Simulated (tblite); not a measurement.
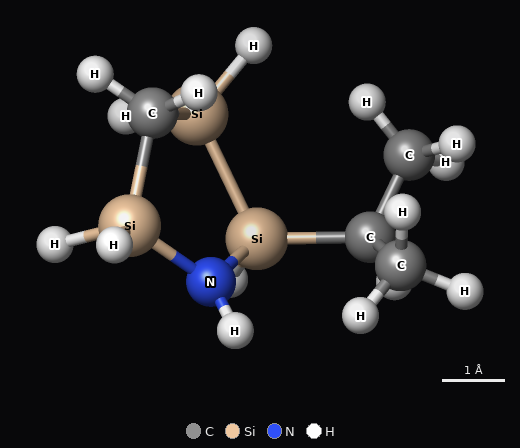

Figure 1. The input geometry (ball-and-stick view, seen at a tilt).

**C₄H₁₅NSi₃: geometry relaxation**

The run: geometry relaxation of C₄H₁₅NSi₃. Method and program: GFN2-xTB geometry optimisation, gas phase (tblite 0.8.0).

It belongs to a series of runs on one base structure; here: H on Si replaced by iPr.

## The input
```
{"job": {"kind": "relax", "xc": "GFN2-xTB", "basis": "xTB"}, "charge": 0, "multiplicity": 1}
C     -2.153300    -0.479700     1.170000
C     -1.725700    -0.448300    -0.271900
C     -2.045100     0.912500    -0.834800
Si     0.025500    -0.927700    -0.564100
N      0.861400     0.189400    -1.556200
Si     2.408600     0.631800    -0.959100
C      2.331500     0.655500     0.916400
Si     1.325500    -0.890700     1.256500
H     -1.344600    -0.535000     1.905600
H     -2.730400     0.472300     1.352900
H     -2.919200    -1.295800     1.280100
H     -2.367200    -1.190900    -0.808600
H     -3.149200     0.965000    -1.068100
H     -1.489900     1.097800    -1.786400
H     -1.800300     1.693800    -0.085700
H      0.115300    -2.302900    -1.098400
H      0.425900     0.656000    -2.337000
H      2.838500     1.923100    -1.501400
H      3.383200    -0.418600    -1.330000
H      3.347600     0.583100     1.382300
H      1.792200     1.570600     1.248400
H      2.272700    -2.009900     1.180100
H      0.592400    -0.824300     2.519300
```

The first line tells a small driver script what to run in tblite; the rest is the geometry in Å.

Launched with:
```bash
OMP_NUM_THREADS=1 python <driver script> task.json out
```

## Output
```
step      E/eV     max force
  0    -661.49365    2.092
  1    -661.72552    0.731
  2    -661.81687    0.596
  3    -661.88528    0.610
  4    -661.97111    0.559
  5    -662.01726    0.389
  6    -662.05089    0.339
  7    -662.08060    0.388
  8    -662.11029    0.424
  9    -662.13866    0.334
 10    -662.16131    0.290
 11    -662.17761    0.262
 12    -662.19017    0.266
 13    -662.20079    0.202
 14    -662.20940    0.158
 15    -662.21631    0.146
 16    -662.22239    0.205
 17    -662.22775    0.172
 18    -662.23225    0.168
 19    -662.23637    0.150
 20    -662.24079    0.204
 21    -662.24635    0.217
 22    -662.25342    0.297
 23    -662.26121    0.306
 24    -662.26831    0.233
 25    -662.27419    0.200
 26    -662.27939    0.247
 27    -662.28538    0.322
 28    -662.29309    0.331
 29    -662.30110    0.227
 30    -662.30798    0.203
 31    -662.31443    0.251
 32    -662.32194    0.352
 33    -662.33067    0.349
 34    -662.33829    0.207
 35    -662.34020    0.281
 36    -662.34623    0.223
 37    -662.34984    0.186
 38    -662.35845    0.124
 39    -662.36722    0.170
 40    -662.37606    0.172
 41    -662.38286    0.186
 42    -662.38903    0.194
 43    -662.39498    0.158
 44    -662.40029    0.182
 45    -662.40648    0.150
 46    -662.41053    0.107
 47    -662.41327    0.120
 48    -662.41616    0.117
 49    -662.41883    0.111
 50    -662.42140    0.097
 51    -662.42323    0.089
 52    -662.42469    0.135
 53    -662.42618    0.107
 54    -662.42877    0.115
 55    -662.43104    0.120
 56    -662.43311    0.095
 57    -662.43424    0.055
 58    -662.43488    0.049
 59    -662.43544    0.047
 60    -662.43606    0.055
 61    -662.43675    0.057
 62    -662.43749    0.060
 63    -662.43822    0.062
 64    -662.43891    0.053
 65    -662.43952    0.059
 66    -662.44006    0.045
 67    -662.44053    0.040
 68    -662.44095    0.044
 69    -662.44129    0.039
 70    -662.44158    0.037
 71    -662.44183    0.035
 72    -662.44203    0.033
 73    -662.44219    0.036
 74    -662.44234    0.029
 75    -662.44252    0.029
 76    -662.44277    0.034
 77    -662.44303    0.032
 78    -662.44326    0.032
 79    -662.44344    0.030
 80    -662.44360    0.025
 81    -662.44377    0.031
 82    -662.44394    0.028
 83    -662.44412    0.027
 84    -662.44432    0.031
 85    -662.44456    0.042
 86    -662.44482    0.043
 87    -662.44507    0.029
 88    -662.44529    0.031
 89    -662.44548    0.034
 90    -662.44568    0.031
 91    -662.44593    0.037
 92    -662.44621    0.037
 93    -662.44649    0.037
 94    -662.44675    0.032
 95    -662.44699    0.036
 96    -662.44721    0.035
 97    -662.44747    0.040
 98    -662.44783    0.051
 99    -662.44836    0.056
100    -662.44905    0.062
101    -662.44984    0.063
102    -662.45065    0.056
103    -662.45142    0.052
104    -662.45217    0.061
105    -662.45287    0.053
106    -662.45340    0.068
107    -662.45399    0.078
108    -662.45466    0.091
109    -662.45561    0.065
110    -662.45632    0.056
111    -662.45740    0.075
112    -662.45866    0.105
113    -662.46030    0.106
114    -662.46299    0.153
115    -662.46589    0.171
116    -662.47060    0.156
117    -662.47304    0.211
118    -662.47822    0.142
119    -662.48124    0.091
120    -662.48462    0.121
121    -662.48664    0.155
122    -662.48895    0.109
123    -662.49127    0.128
124    -662.49268    0.085
125    -662.49498    0.087
126    -662.49904    0.094
127    -662.50084    0.107
128    -662.50241    0.081
129    -662.50354    0.088
130    -662.50443    0.067
131    -662.50523    0.057
132    -662.50590    0.065
133    -662.50653    0.057
134    -662.50705    0.050
135    -662.50744    0.045
136    -662.50771    0.027
137    -662.50789    0.036
138    -662.50807    0.027
139    -662.50828    0.028
140    -662.50851    0.027
141    -662.50870    0.020
142    -662.50882    0.019
143    -662.50889    0.016
144    -662.50895    0.013
145    -662.50900    0.012
146    -662.50905    0.012
147    -662.50909    0.011
148    -662.50912    0.012
149    -662.50914    0.011
150    -662.50918    0.016
151    -662.50922    0.016
152    -662.50926    0.014
153    -662.50929    0.013
154    -662.50931    0.009
```

## Trajectory as extended XYZ (Å, eV, eV/Å), 5 of the 155 frames kept, from step=0 to step=154
```
23
Properties=species:S:1:pos:R:3:forces:R:3 step=0 energy=-661.49365
C    -2.1533   -0.4797    1.1700   -1.9360   0.2970   0.7360
C    -1.7257   -0.4483   -0.2719   -1.3850  -0.5030  -0.7730
C    -2.0451    0.9125   -0.8348   -0.7340   0.8500  -0.8860
Si    0.0255   -0.9277   -0.5641    0.4760  -1.2160  -0.2010
N     0.8614    0.1894   -1.5562   -0.0700   0.3090  -0.2700
Si    2.4086    0.6318   -0.9591    1.3600   0.4480  -0.6050
C     2.3315    0.6555    0.9164    0.4840   0.5440   0.5740
Si    1.3255   -0.8907    1.2565    0.2060  -0.3580   0.7090
H    -1.3446   -0.5350    1.9056   -0.5330  -0.1930  -0.2910
H    -2.7304    0.4723    1.3529    0.5210  -0.9250   0.2350
H    -2.9192   -1.2958    1.2801    1.0080   0.5810   0.4690
H    -2.3672   -1.1909   -0.8086    0.4140   0.4720   0.1560
H    -3.1492    0.9650   -1.0681    1.0710   0.2230   0.2490
H    -1.4899    1.0978   -1.7864   -0.5840   0.0750   0.7550
H    -1.8003    1.6938   -0.0857   -0.0470  -0.3260  -0.7300
H     0.1153   -2.3029   -1.0984   -0.1590   0.0130  -0.3590
H     0.4259    0.6560   -2.3370    0.2410  -0.1160   0.0720
H     2.8385    1.9231   -1.5014   -0.1580   0.0080  -0.1040
H     3.3832   -0.4186   -1.3300   -0.1350   0.1070  -0.0750
H     3.3476    0.5831    1.3823   -0.9620   0.4470  -0.3450
H     1.7922    1.5706    1.2484    0.6330  -0.6010   0.0270
H     2.2727   -2.0099    1.1801   -0.0200  -0.0330   0.2820
H     0.5924   -0.8243    2.5193    0.3080  -0.1050   0.3740
23
Properties=species:S:1:pos:R:3:forces:R:3 step=38 energy=-662.35845
C    -2.4158   -0.5197    1.1201    0.0390   0.0150  -0.0280
C    -1.8506   -0.4080   -0.2996    0.0770  -0.0710  -0.0540
C    -2.0468    1.0036   -0.8466    0.0120  -0.0130   0.0080
Si   -0.0093   -0.9990   -0.4532   -0.0270   0.0460  -0.0440
N     0.9692    0.0582   -1.4554   -0.0710  -0.0020   0.0730
Si    2.5075    0.7306   -1.0003   -0.1090  -0.0250  -0.0530
C     2.4785    0.5793    0.8925    0.0260   0.0170  -0.0400
Si    1.4103   -0.9277    1.3678   -0.0880  -0.0010  -0.0360
H    -1.7025   -0.2025    1.8790    0.0150   0.0320  -0.0520
H    -3.3047    0.1048    1.2152   -0.0100  -0.0490   0.0200
H    -2.7098   -1.5454    1.3347    0.1130  -0.0050   0.0360
H    -2.4607   -1.0697   -0.9241    0.0090  -0.0080  -0.0370
H    -3.0756    1.3286   -0.6887    0.0040   0.0370  -0.0300
H    -1.8506    1.0176   -1.9165    0.0620   0.0700   0.0160
H    -1.3852    1.7171   -0.3610    0.0180  -0.0110   0.0070
H    -0.0591   -2.2974   -1.1699   -0.0280   0.0340   0.0160
H     0.6665    0.2393   -2.4001   -0.0010  -0.0190   0.0810
H     2.5898    2.1239   -1.4598   -0.0410  -0.0230  -0.0100
H     3.6086   -0.0481   -1.5896   -0.0210   0.0120   0.0150
H     3.4884    0.5354    1.2916    0.0210  -0.0610   0.0220
H     2.0325    1.4800    1.3139   -0.0120  -0.0090  -0.0050
H     2.2448   -2.1365    1.4399    0.0450   0.0240   0.0250
H     0.8701   -0.7373    2.7201   -0.0350   0.0120   0.0690
23
Properties=species:S:1:pos:R:3:forces:R:3 step=77 energy=-662.44303
C    -2.3675   -0.5423    1.0830    0.0000  -0.0200  -0.0130
C    -1.8334   -0.4059   -0.3407    0.0120   0.0150  -0.0030
C    -1.9467    1.0457   -0.7977   -0.0110   0.0100   0.0050
Si   -0.0274   -1.0581   -0.4681    0.0030  -0.0250   0.0100
N     0.9314   -0.0070   -1.4765   -0.0210  -0.0070   0.0000
Si    2.4275    0.7430   -1.0228   -0.0250   0.0060  -0.0080
C     2.4640    0.5324    0.8660   -0.0050  -0.0010   0.0000
Si    1.3300   -0.9158    1.3900    0.0050   0.0160   0.0030
H    -1.8027    0.0934    1.7626   -0.0040  -0.0220   0.0060
H    -3.4148   -0.2455    1.1343   -0.0110   0.0110  -0.0030
H    -2.2902   -1.5707    1.4321    0.0120   0.0110  -0.0090
H    -2.4725   -1.0112   -0.9935    0.0080   0.0040   0.0160
H    -2.9695    1.4059   -0.6823    0.0090   0.0070  -0.0140
H    -1.6659    1.1415   -1.8447   -0.0100   0.0180   0.0250
H    -1.2913    1.6874   -0.2108   -0.0130  -0.0190  -0.0090
H    -0.1015   -2.3719   -1.1462   -0.0020   0.0010  -0.0030
H     0.6070    0.1695   -2.4127    0.0240  -0.0050  -0.0090
H     2.3916    2.1504   -1.4412   -0.0070   0.0100   0.0020
H     3.5564    0.0649   -1.6727    0.0220  -0.0200  -0.0010
H     3.4843    0.3975    1.2182    0.0000   0.0020  -0.0010
H     2.1066    1.4518    1.3289    0.0130  -0.0050   0.0050
H     2.1610   -2.1110    1.6083   -0.0060   0.0070   0.0020
H     0.7187   -0.6169    2.6967    0.0050   0.0040  -0.0010
23
Properties=species:S:1:pos:R:3:forces:R:3 step=116 energy=-662.47060
C    -2.4875   -0.7584    0.9161   -0.0260   0.0720  -0.0560
C    -1.8015   -0.3406   -0.3829   -0.0250  -0.0720   0.0120
C    -1.8410    1.1764   -0.5322    0.0610  -0.0570   0.0200
Si   -0.0260   -1.0663   -0.4024    0.0170   0.0480   0.0360
N     1.0111   -0.2578   -1.5462   -0.1130   0.0720  -0.0790
Si    2.3828    0.7245   -1.1400    0.0660  -0.1110  -0.0460
C     2.5452    0.5570    0.7480    0.0360   0.0420   0.0430
Si    1.2795   -0.6871    1.4549   -0.0040  -0.0770   0.0210
H    -1.9643   -0.3466    1.7783   -0.0220   0.0090  -0.0310
H    -3.5182   -0.4004    0.9404    0.0360  -0.0820   0.0220
H    -2.4826   -1.8411    1.0076   -0.0890  -0.0340   0.0330
H    -2.3741   -0.7761   -1.2117    0.0290   0.0350   0.0260
H    -2.8732    1.5273   -0.5254    0.0300   0.0580   0.0120
H    -1.3776    1.4868   -1.4675    0.0010  -0.0030   0.0480
H    -1.3071    1.6490    0.2922   -0.0290   0.0200  -0.0500
H    -0.1621   -2.4673   -0.8435    0.0010  -0.0450  -0.0610
H     0.7164   -0.2375   -2.5114    0.0680  -0.0140   0.0990
H     2.1388    2.1262   -1.5185    0.0220  -0.0330  -0.0370
H     3.5494    0.1771   -1.8546   -0.0560   0.0770   0.0320
H     3.5586    0.2732    1.0274   -0.0140   0.0040  -0.0620
H     2.3865    1.5362    1.1951   -0.0060   0.0330   0.0400
H     1.9952   -1.8888    1.9171    0.0050   0.0210   0.0100
H     0.6470   -0.1388    2.6692    0.0100   0.0340  -0.0320
23
Properties=species:S:1:pos:R:3:forces:R:3 step=154 energy=-662.50931
C    -2.6516   -0.9163    0.7193    0.0020   0.0040  -0.0040
C    -1.7645   -0.3255   -0.3715   -0.0010  -0.0010  -0.0020
C    -1.6905    1.1922   -0.2309   -0.0030  -0.0020   0.0020
Si   -0.0133   -1.1040   -0.3186    0.0010   0.0010   0.0020
N     1.0017   -0.3796   -1.5392    0.0040   0.0010   0.0080
Si    2.3219    0.7014   -1.2394    0.0020   0.0050  -0.0020
C     2.6092    0.5855    0.6385    0.0030   0.0000  -0.0070
Si    1.2705   -0.4834    1.4917    0.0010  -0.0090   0.0020
H    -2.2331   -0.7107    1.7034    0.0010  -0.0020  -0.0020
H    -3.6538   -0.4898    0.6811   -0.0030  -0.0030  -0.0020
H    -2.7360   -1.9951    0.6057    0.0030   0.0030  -0.0010
H    -2.2296   -0.5493   -1.3383   -0.0040  -0.0030  -0.0010
H    -2.6813    1.6398   -0.3096   -0.0050   0.0010   0.0050
H    -1.0596    1.6189   -1.0078    0.0010  -0.0010  -0.0050
H    -1.2705    1.4657    0.7358   -0.0060   0.0000   0.0020
H    -0.1557   -2.5271   -0.6896    0.0010   0.0080   0.0050
H     0.7389   -0.5031   -2.5029    0.0030   0.0040  -0.0010
H     1.9649    2.0719   -1.6432    0.0040  -0.0040   0.0020
H     3.4828    0.2494   -2.0167   -0.0040  -0.0060  -0.0050
H     3.5953    0.1663    0.8288    0.0020   0.0020  -0.0060
H     2.6300    1.5873    1.0634    0.0000  -0.0050   0.0060
H     1.9192   -1.5870    2.2188   -0.0030   0.0020  -0.0010
H     0.6001    0.3195    2.5312   -0.0020   0.0050   0.0040
```

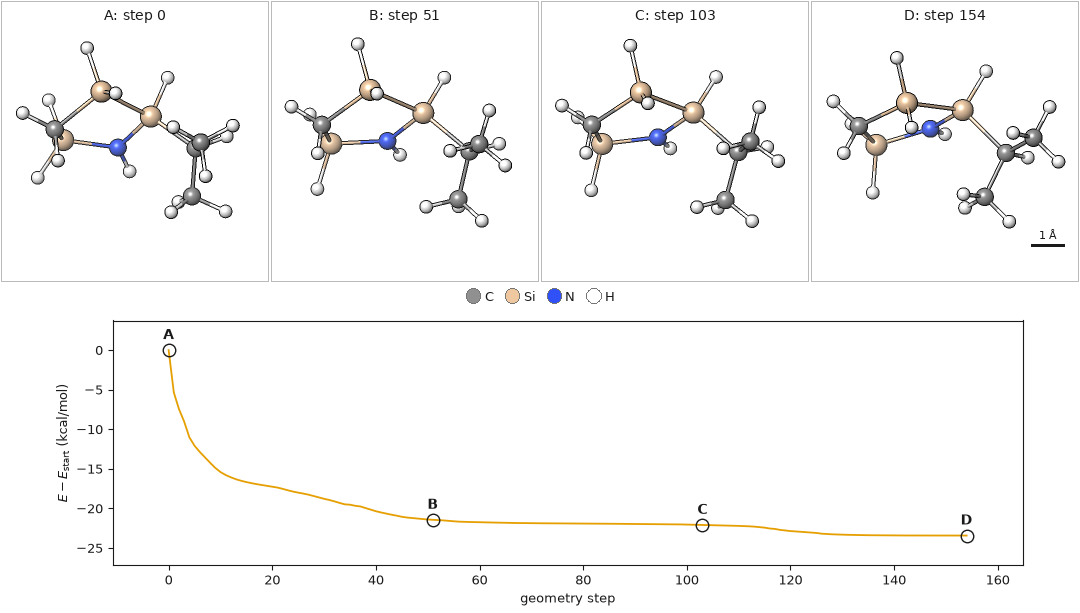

Figure 2. Frames of the relaxation (ball-and-stick view, seen at a tilt) above the curves, on which the letters mark them (steps are counted from 0).

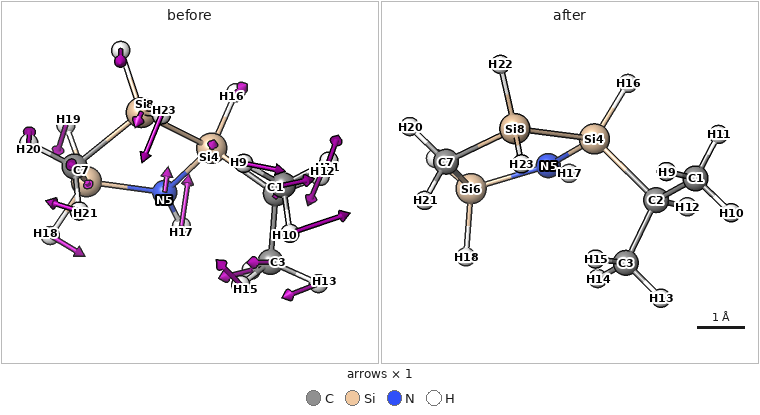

Figure 3. Before (left) and after (right) the relaxation, at one scale (ball-and-stick view, seen at a tilt). The pink arrows give the displacements, at true length. The largest move after the best rigid fit is that of H10, 1.50 Å. By element the largest moves are H 1.50 Å, C 0.80 Å, N 0.59 Å, Si 0.47 Å. Among the contacts that change: C2–Si4 1.839 → 1.917 Å, Si4–Si8 2.237 → 2.304 Å, C1–H10 1.128 → 1.090 Å, C7–Si8 1.876 → 1.914 Å. Among the angles that change: Si8–Si4–H16 105.9° → 120.7°, Si4–N5–Si6 114.0° → 125.5°, Si6–C7–Si8 101.1° → 111.6°. The energy falls by 23.4 kcal/mol in 154 geometry steps. Largest force component: 1.9 eV/Å at the start, 0.009 eV/Å at the end. (Atoms are counted from 1 in the order of the input.)

## Results in brief

- outcome: converged
- total energy: −662.5093 eV
- hardware: 1 CPU thread, shared host
- wall time: 3 s
- peak memory: 0.18 GiB

Hardware: one thread of Arm Neoverse N1. The machine was shared with other jobs.
